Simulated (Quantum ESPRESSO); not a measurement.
# Hf (P6/mmm) in Quantum ESPRESSO: further runs

Runs on Hf. Level: PBEsol. Tasks: relaxation of cell and atoms.

Everything below comes from runs of Quantum ESPRESSO 7.5. Logs are shortened: lines on timing, memory, paths and dates and some standing lists are left out, and cuts for length are marked.

## Step 1: Starting point

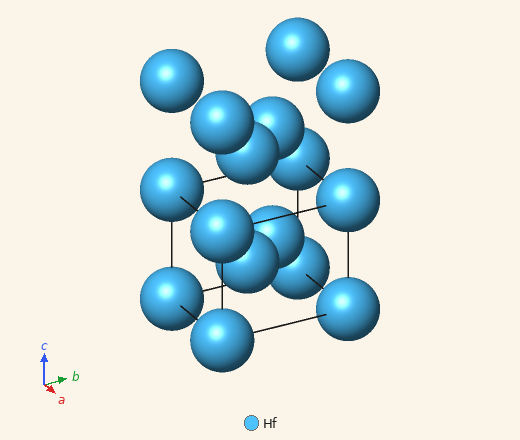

The structure, seen slightly off an axis (hafnium blue).

This isn't the form of Hf at room conditions, which is hcp.

## Step 2: Relaxation of cell and atoms, PBEsol, target pressure 45 GPa, at which the enthalpy is minimised

pw.in

```
&CONTROL
  calculation = 'vc-relax'
  prefix = 'pwscf'
  outdir = './tmp'
  pseudo_dir = './pseudo'
  tprnfor = .true.
  tstress = .true.
  disk_io = 'low'
  nstep = 40
  forc_conv_thr = 0.0004
  etot_conv_thr = 1d-05
/
&SYSTEM
  ibrav = 0
  nat = 3
  ntyp = 1
  ecutwfc = 45
  ecutrho = 360
  nbnd = 26
  occupations = 'smearing'
  smearing = 'gaussian'
  degauss = 0.00734986
/
&ELECTRONS
  conv_thr = 6d-10
  electron_maxstep = 120
  mixing_beta = 0.5
/
&IONS
  ion_dynamics = 'bfgs'
/
&CELL
  cell_dynamics = 'bfgs'
  press = 450
  press_conv_thr = 0.3
/
ATOMIC_SPECIES
Hf   178.4900 hf_pbesol_v1.uspp.F.UPF
CELL_PARAMETERS angstrom
   4.9500000000    0.0000000000    0.0000000000
  -2.4750000000    4.2868257487    0.0000000000
   0.0000000000    0.0000000000    3.0600000000
ATOMIC_POSITIONS crystal
Hf     0.0000000000    0.0000000000    0.0000000000
Hf     0.3333333333    0.6666666667    0.5000000000
Hf     0.6666666667    0.3333333333    0.5000000000
K_POINTS automatic
14 14 19 0 0 0
```

Potentials or basis: GBRV 1.5 PBEsol.

Launch:

```console
> OMP_NUM_THREADS=1 pw.x -in pw.in > pw.out
```

pw.out:

```text
This program is part of the open-source Quantum ESPRESSO suite
     for quantum simulation of materials; please cite
[... 6 lines left out ...]
     using ibrav=0 with symmetry is DISCOURAGED, use correct ibrav instead

     G-vector sticks info
     --------------------
     sticks:   dense  smooth     PW     G-vecs:    dense   smooth      PW
     Sum        2173    1069    313                50531    17869    2917

     Using Slab Decomposition

     bravais-lattice index     =            0
     lattice parameter (alat)  =       9.3541  a.u.
     unit-cell volume          =     438.1866 (a.u.)^3
     number of atoms/cell      =            3
     number of atomic types    =            1
     number of electrons       =        36.00
     number of Kohn-Sham states=           26
     kinetic-energy cutoff     =      45.0000  Ry
     charge density cutoff     =     360.0000  Ry
     scf convergence threshold =      6.0E-10
     mixing beta               =       0.5000
     number of iterations used =            8  plain     mixing
     energy convergence thresh.=      1.0E-05
     force convergence thresh. =      4.0E-04
     press convergence thresh. =      3.0E-01
     Exchange-correlation= SLA  PW   PSX  PSC
                           (   1   4  10   8   0   0   0)
     nstep                     =           40

     celldm(1)=   9.354144  celldm(2)=   0.000000  celldm(3)=   0.000000
     celldm(4)=   0.000000  celldm(5)=   0.000000  celldm(6)=   0.000000

     crystal axes: (cart. coord. in units of alat)
               a(1) = (   1.000000   0.000000   0.000000 )
               a(2) = (  -0.500000   0.866025   0.000000 )
               a(3) = (   0.000000   0.000000   0.618182 )

     reciprocal axes: (cart. coord. in units 2 pi/alat)
               b(1) = (  1.000000  0.577350 -0.000000 )
               b(2) = (  0.000000  1.154701  0.000000 )
               b(3) = (  0.000000 -0.000000  1.617647 )

     PseudoPot. # 1 for Hf read from file:
     hf_pbesol_v1.uspp.F.UPF
     Pseudo is Ultrasoft + core correction, Zval = 12.0
     Generated by new atomic code, or converted to UPF format
     Using radial grid of  921 points,  8 beta functions with:
                l(1) =   0
                l(2) =   0
                l(3) =   0
                l(4) =   1
                l(5) =   1
                l(6) =   2
                l(7) =   2
                l(8) =   3
     Q(r) pseudized with  6 coefficients,  rinner =    1.200   1.200   1.200
                                                       1.200   1.200   1.200
                                                       1.200

     atomic species   valence    mass     pseudopotential
     Hf               12.00   178.49000     Hf( 1.00)

     24 Sym. Ops., with inversion, found

   Cartesian axes

     site n.     atom                  positions (alat units)
         1        Hf     tau(   1) = (   0.0000000   0.0000000   0.0000000  )
         2        Hf     tau(   2) = (  -0.0000000   0.5773503   0.3090909  )
         3        Hf     tau(   3) = (   0.5000000   0.2886751   0.3090909  )

     number of k points=   240  Gaussian smearing, width (Ry)=  0.0073

     Number of k-points >= 100: set verbosity='high' to print them.

     Dense  grid:    50531 G-vectors     FFT dimensions: (  60,  60,  36)

     Smooth grid:    17869 G-vectors     FFT dimensions: (  40,  40,  25)

     Initial potential from superposition of free atoms

     starting charge      30.0000, renormalised to      36.0000

     negative rho (up, down):  3.820E-01 0.000E+00
     Starting wfcs are   39 randomized atomic wfcs

     Self-consistent Calculation

     iteration #  1     ecut=    45.00 Ry     beta= 0.50
     Davidson diagonalization with overlap
     ethr =  1.00E-02,  avg # of iterations =  2.3

     negative rho (up, down):  3.324E-01 0.000E+00

     total energy              =    -475.17756674 Ry
     estimated scf accuracy    <       6.98422042 Ry

     iteration #  2     ecut=    45.00 Ry     beta= 0.50
     Davidson diagonalization with overlap
     ethr =  1.00E-02,  avg # of iterations =  2.0

     negative rho (up, down):  3.266E-01 0.000E+00

     total energy              =    -475.45835525 Ry
     estimated scf accuracy    <       0.56388749 Ry

     iteration #  3     ecut=    45.00 Ry     beta= 0.50
     Davidson diagonalization with overlap
     ethr =  1.57E-03,  avg # of iterations =  2.3

     negative rho (up, down):  3.280E-01 0.000E+00

     total energy              =    -475.54156053 Ry
     estimated scf accuracy    <       0.31337017 Ry

     iteration #  4     ecut=    45.00 Ry     beta= 0.50
     Davidson diagonalization with overlap
     ethr =  8.70E-04,  avg # of iterations =  1.4
[... 75 lines left out ...]
     convergence has been achieved in  10 iterations

     negative rho (up, down):  3.323E-01 0.000E+00

     Forces acting on atoms (cartesian axes, Ry/au):

[... 76 lines left out ...]
     density =     17.75868 g/cm^3

CELL_PARAMETERS (angstrom)
   4.525714874  -0.000000000  -0.000000000
  -2.262857437   3.919384051  -0.000000000
  -0.000000000  -0.000000000   2.822725528

ATOMIC_POSITIONS (crystal)
Hf               0.0000000000        0.0000000000        0.0000000000
Hf               0.3333333333        0.6666666667        0.5000000000
Hf               0.6666666667        0.3333333333        0.5000000000
End final coordinates

     Final scf calculation at the relaxed structure.
     The G-vectors are recalculated for the final unit cell
     Results may differ from those at the preceding step.

     G-vector sticks info
     --------------------
     sticks:   dense  smooth     PW     G-vecs:    dense   smooth      PW
     Sum        1813     913    283                38985    13835    2347

     Using Slab Decomposition

     bravais-lattice index     =            0
     lattice parameter (alat)  =       9.3541  a.u.
     unit-cell volume          =     337.8861 (a.u.)^3
     number of atoms/cell      =            3
     number of atomic types    =            1
     number of electrons       =        36.00
     number of Kohn-Sham states=           26
     kinetic-energy cutoff     =      45.0000  Ry
     charge density cutoff     =     360.0000  Ry
     scf convergence threshold =      6.0E-12
     mixing beta               =       0.5000
     number of iterations used =            8  plain     mixing
     press convergence thresh. =      3.0E-01
     Exchange-correlation= SLA  PW   PSX  PSC
                           (   1   4  10   8   0   0   0)

     celldm(1)=   9.354144  celldm(2)=   0.000000  celldm(3)=   0.000000
     celldm(4)=   0.000000  celldm(5)=   0.000000  celldm(6)=   0.000000

     crystal axes: (cart. coord. in units of alat)
               a(1) = (   0.914286  -0.000000  -0.000000 )
               a(2) = (  -0.457143   0.791795  -0.000000 )
               a(3) = (  -0.000000  -0.000000   0.570248 )

     reciprocal axes: (cart. coord. in units 2 pi/alat)
               b(1) = (  1.093750  0.631477  0.000000 )
               b(2) = (  0.000000  1.262954  0.000000 )
               b(3) = (  0.000000  0.000000  1.753624 )

     PseudoPot. # 1 for Hf read from file:
     hf_pbesol_v1.uspp.F.UPF
     Pseudo is Ultrasoft + core correction, Zval = 12.0
     Generated by new atomic code, or converted to UPF format
     Using radial grid of  921 points,  8 beta functions with:
                l(1) =   0
                l(2) =   0
                l(3) =   0
                l(4) =   1
                l(5) =   1
                l(6) =   2
                l(7) =   2
                l(8) =   3
     Q(r) pseudized with  6 coefficients,  rinner =    1.200   1.200   1.200
                                                       1.200   1.200   1.200
                                                       1.200

     atomic species   valence    mass     pseudopotential
     Hf               12.00   178.49000     Hf( 1.00)

     24 Sym. Ops., with inversion, found

   Cartesian axes

     site n.     atom                  positions (alat units)
         1        Hf     tau(   1) = (   0.0000000   0.0000000   0.0000000  )
         2        Hf     tau(   2) = (  -0.0000000   0.5278632   0.2851238  )
         3        Hf     tau(   3) = (   0.4571429   0.2639316   0.2851238  )

     number of k points=   240  Gaussian smearing, width (Ry)=  0.0073

     Number of k-points >= 100: set verbosity='high' to print them.

     Dense  grid:    38985 G-vectors     FFT dimensions: (  54,  54,  36)

     Smooth grid:    13835 G-vectors     FFT dimensions: (  40,  40,  24)

     Initial potential from superposition of free atoms

     starting charge      30.0000, renormalised to      36.0000

     negative rho (up, down):  3.814E-01 0.000E+00
     Starting wfcs are   39 randomized atomic wfcs

     Self-consistent Calculation

     iteration #  1     ecut=    45.00 Ry     beta= 0.50
     Davidson diagonalization with overlap
     c_bands:  1 eigenvalues not converged
     c_bands:  1 eigenvalues not converged
     c_bands:  1 eigenvalues not converged
     c_bands:  1 eigenvalues not converged
     ethr =  1.00E-06,  avg # of iterations = 12.2

     negative rho (up, down):  3.305E-01 0.000E+00

     total energy              =    -475.11099304 Ry
     estimated scf accuracy    <       5.63255253 Ry

     iteration #  2     ecut=    45.00 Ry     beta= 0.50
     Davidson diagonalization with overlap
     ethr =  1.00E-02,  avg # of iterations =  2.0

     negative rho (up, down):  3.226E-01 0.000E+00

     total energy              =    -475.37801728 Ry
     estimated scf accuracy    <       0.42970938 Ry

     iteration #  3     ecut=    45.00 Ry     beta= 0.50
     Davidson diagonalization with overlap
     ethr =  1.19E-03,  avg # of iterations =  2.1

     negative rho (up, down):  3.236E-01 0.000E+00
[... 99 lines left out ...]
     convergence has been achieved in  12 iterations

     negative rho (up, down):  3.263E-01 0.000E+00

     Forces acting on atoms (cartesian axes, Ry/au):

     atom    1 type  1   force =     0.00000000    0.00000000    0.00000000
     atom    2 type  1   force =     0.00000000    0.00000000    0.00000000
     atom    3 type  1   force =    -0.00000000   -0.00000000   -0.00000000

     Total force =     0.000000     Total SCF correction =     0.000000

     Computing stress (Cartesian axis) and pressure

     negative rho (up, down):  3.263E-01 0.000E+00
          total   stress  (Ry/bohr**3)                   (kbar)     P=      446.16
   0.00303253   0.00000000   0.00000000          446.10        0.00        0.00
   0.00000000   0.00303253  -0.00000000            0.00      446.10       -0.00
  -0.00000000  -0.00000000   0.00303379           -0.00       -0.00      446.29

=------------------------------------------------------------------------------=
   JOB DONE.
=------------------------------------------------------------------------------=
```

Wall time 14 min (1 thread of Intel Xeon 6975P-C (Granite Rapids), shared host); peak memory 0.61 GiB.

Results:

```
Free energy                                            : -6469.1662 eV
Relaxed volume                                         : 16.69 Å³/atom
Relaxed cell                                           : a = 4.526 Å, b = 4.526 Å, c = 2.823 Å, α = 90.00°, β = 90.00°, γ = 120.00°
Space group after relaxing                             : P6/mmm (No. 191)
Energy change on relaxing (the enthalpy is what falls) : +548.7 meV/atom
Ionic steps                                            : 6
Pressure after relaxing                                : 44.6 GPa
Band gap on the k mesh                                 : none (metal or under the smearing width)
```

Step by step:
```csv
step,energy change (eV),largest force (eV/Å),pressure (GPa),volume (Å³)
1,0.0000,0.0000,-1.26,64.93
2,1.4533,0.0000,41.34,50.79
3,1.7073,0.0000,46.09,49.86
4,1.6504,0.0000,45.06,50.05
5,1.6449,0.0000,44.96,50.07
6,1.6462,0.0000,44.99,50.07
```

Final structure:
```
Hf
1.0
     4.52571    0.00000    0.00000
    -2.26286    3.91938    0.00000
     0.00000    0.00000    2.82273
Hf
3
Direct
  0.00000 0.00000 0.00000
  0.33333 0.66667 0.50000
  0.66667 0.33333 0.50000
```

Levels at points of the mesh, in eV from the Fermi level:
```tsv
k point	band 16	band 17	band 18	band 19	band 20	band 21
(0.00, 0.00, 0.00)	-0.46	-0.46	-0.38	-0.38	1.28	2.54
(0.00, -0.50, 0.00)	-0.96	-0.95	-0.67	-0.07	1.07	1.60
```

Caveat: the volume moved by over 15 % at a fixed basis, so the end points are rough. Zero-point motion and thermal expansion aren't in these numbers.

## Step 3: Relaxation of cell and atoms, PBEsol, target pressure 60 GPa, at which the enthalpy is minimised

Changes to pw.in since step 2:

```diff
@@ -33,3 +33,3 @@
   cell_dynamics = 'bfgs'
-  press = 450
+  press = 600
   press_conv_thr = 0.3
```

Potentials or basis: GBRV 1.5 PBEsol.

Launch:

```console
> OMP_NUM_THREADS=1 pw.x -in pw.in > pw.out
```

Wall time 14 min (1 thread of Intel Xeon 6975P-C (Granite Rapids), shared host); peak memory 0.59 GiB.

The run converged. Its results:

* Free energy: -6468.3136 eV
* Relaxed volume: 15.82 Å³/atom
* Relaxed cell: a = 4.448 Å, b = 4.448 Å, c = 2.770 Å, α = 90.00°, β = 90.00°, γ = 120.00°
* Space group after relaxing: P6/mmm (No. 191)
* Energy change on relaxing (the enthalpy is what falls): +832.9 meV/atom
* Ionic steps: 6
* Pressure after relaxing: 59.6 GPa
* Band gap on the k mesh: none (metal or under the smearing width)

Step by step:
| step | energy change (eV) | largest force (eV/Å) | pressure (GPa) | volume (Å³) |
| --- | --- | --- | --- | --- |
| 1 | 0.0000 | 0.0000 | -1.26 | 64.93 |
| 2 | 2.7972 | 0.0000 | 64.98 | 46.69 |
| 3 | 2.4104 | 0.0000 | 58.48 | 47.69 |
| 4 | 2.4959 | 0.0000 | 59.95 | 47.46 |
| 5 | 2.5003 | 0.0000 | 60.03 | 47.45 |
| 6 | 2.4986 | 0.0000 | 60.01 | 47.46 |

Final structure:
```xyz
3
Lattice="4.4481 0.0000 0.0000 -2.2240 3.8521 0.0000 0.0000 0.0000 2.7696" Properties=species:S:1:pos:R:3 pbc="T T T"
Hf    0.0000    0.0000    0.0000
Hf    0.0000    2.5681    1.3848
Hf    2.2240    1.2840    1.3848
```

Levels at points of the mesh, in eV from the Fermi level:
```tsv
k point	band 14	band 15	band 16	band 17	band 18	band 19	band 20	band 21	band 22	band 23
(0.00, 0.00, 0.00)	-3.91	-0.63	-0.38	-0.38	-0.27	-0.27	1.29	2.63	2.63	3.55
(0.00, -0.50, 0.00)	-4.55	-4.41	-1.10	-1.05	-0.72	-0.12	1.13	1.64	3.08	3.86
```

Caveat: the volume moved by over 15 % at a fixed basis, so the end points are rough.

## Step 4: Relaxation of cell and atoms, PBEsol, target pressure 80 GPa, at which the enthalpy is minimised

Changes to pw.in since step 3:

```diff
@@ -33,3 +33,3 @@
   cell_dynamics = 'bfgs'
-  press = 600
+  press = 800
   press_conv_thr = 0.3
```

Launch:

```console
> OMP_NUM_THREADS=1 pw.x -in pw.in > pw.out
```

Run time: 13 min. Hardware: 1 thread of Intel Xeon 6975P-C (Granite Rapids), shared host; peak memory 0.59 GiB.

The run converged. Its results:

```
Free energy                                            : -6467.0999 eV
Relaxed volume                                         : 14.89 Å³/atom
Relaxed cell                                           : a = 4.363 Å, b = 4.363 Å, c = 2.709 Å, α = 90.00°, β = 90.00°, γ = 120.00°
Space group after relaxing                             : P6/mmm (No. 191)
Energy change on relaxing (the enthalpy is what falls) : +1237.4 meV/atom
Ionic steps                                            : 6
Pressure after relaxing                                : 79.6 GPa
Band gap on the k mesh                                 : none (metal or under the smearing width)
```

Step by step:
```csv
step,energy change (eV),largest force (eV/Å),pressure (GPa),volume (Å³)
1,0.0000,0.0000,-1.26,64.93
2,3.8257,0.0000,81.80,44.44
3,3.6727,0.0000,79.35,44.74
4,3.7114,0.0000,79.98,44.66
5,3.7129,0.0000,80.01,44.66
6,3.7123,0.0000,80.00,44.66
```

Final structure:
```
Hf
1.0
     4.36347    0.00000    0.00000
    -2.18173    3.77887    0.00000
     0.00000    0.00000    2.70859
Hf
3
Cartesian
  0.0000 0.0000 0.0000
  0.0000 2.5192 1.3543
  2.1817 1.2596 1.3543
```

Levels at points of the mesh, in eV from the Fermi level:
| k point | band 14 | band 15 | band 16 | band 17 | band 18 | band 19 | band 20 | band 21 | band 22 | band 23 |
| --- | --- | --- | --- | --- | --- | --- | --- | --- | --- | --- |
| (0.00, 0.00, 0.00) | -4.20 | -0.62 | -0.26 | -0.26 | -0.12 | -0.12 | 1.29 | 2.72 | 2.72 | 3.73 |
| (0.00, -0.50, 0.00) | -4.53 | -4.30 | -1.27 | -1.16 | -0.76 | -0.19 | 1.20 | 1.70 | 3.62 | 4.10 |

Caveat: the volume moved by over 15 % at a fixed basis, so the end points are rough. Spin-orbit coupling is left out, which matters for the levels of Hf.

## Step 5: The runs side by side

| cell | gap on the mesh (eV) | pressure (GPa) |
| --- | --- | --- |
| relaxed to 45 GPa | none | 44.6 |
| relaxed to 60 GPa | none | 59.6 |
| relaxed to 80 GPa | none | 79.6 |

Alike in all rows: task relaxation of cell and atoms; level PBEsol; potentials or basis GBRV 1.5 PBEsol; no spin polarisation; k mesh 14 × 14 × 19; cutoff (eV) 612; smearing gaussian 0.1 eV.

Caveats: the volume moved by over 15 % at a fixed basis, so the end points are rough.

Absolute energies hang on the potentials; compare differences alone.
